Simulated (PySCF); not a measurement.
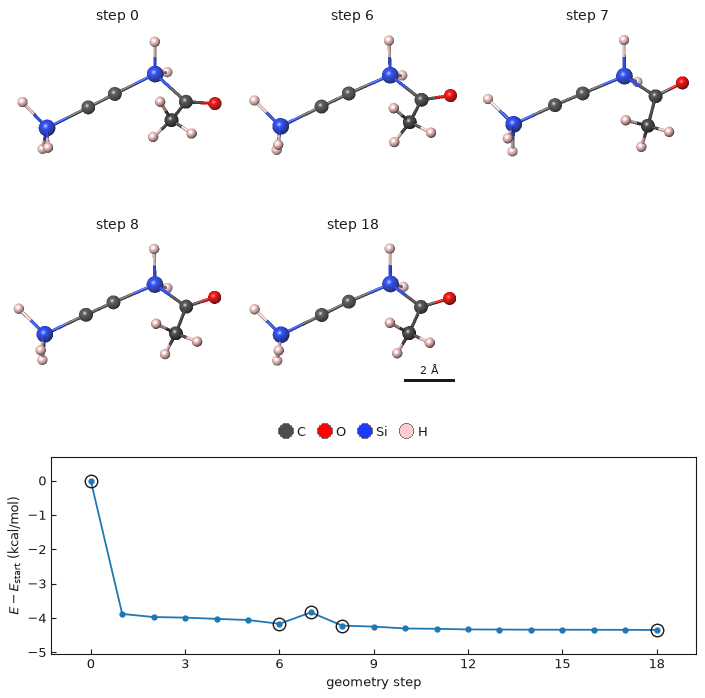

Frames of a relaxation of C$_{4}$H$_{8}$OSi$_{2}$, marked on the history of the run. The picture is a ball-and-stick view, seen from a free direction.

The start comes from GFN2-xTB. Its atoms were then displaced at random by about 0.01 Å.

Level of theory: PySCF, PBE0-D3(BJ)/def2-SVP geometry optimisation, gas phase. 

Question: What happens along the run?

Answer: The atom that moves furthest after the best rigid fit is the O atom (0.70 Å). By element the largest moves are O 0.70 Å, H 0.57 Å, C 0.22 Å, Si 0.11 Å. Among the contacts that change: H–Si 1.446 → 1.491 Å, C–H 1.066 → 1.102 Å, C–Si 1.866 → 1.836 Å, C–C 1.528 → 1.501 Å. Bond angles that change, for instance: C–Si–C 106.0° → 111.3°, O–C–Si 120.6° → 115.7°, C–C–Si 116.6° → 121.2°. Among other motions, groups turn about C–Si by about 25°. Over 18 geometry steps the energy falls by 4.35 kcal/mol. From step 0 to 6: the O atom moves most (0.36 Å), energy −4.17 kcal/mol. From step 6 to 7: the O atom moves most (0.67 Å), energy +0.33 kcal/mol. From step 7 to 8: the O atom moves most (0.30 Å), energy −0.39 kcal/mol. From step 8 to 18: an H atom moves most (0.13 Å), energy −0.13 kcal/mol.

The PBE0-D3(BJ)/def2-SVP geometry optimisation behind this (15 atoms in its input) needed 1.9 min (wall time) on one thread of AMD EPYC 9R14, with a peak memory of 0.57 GiB. The host was shared with other jobs.
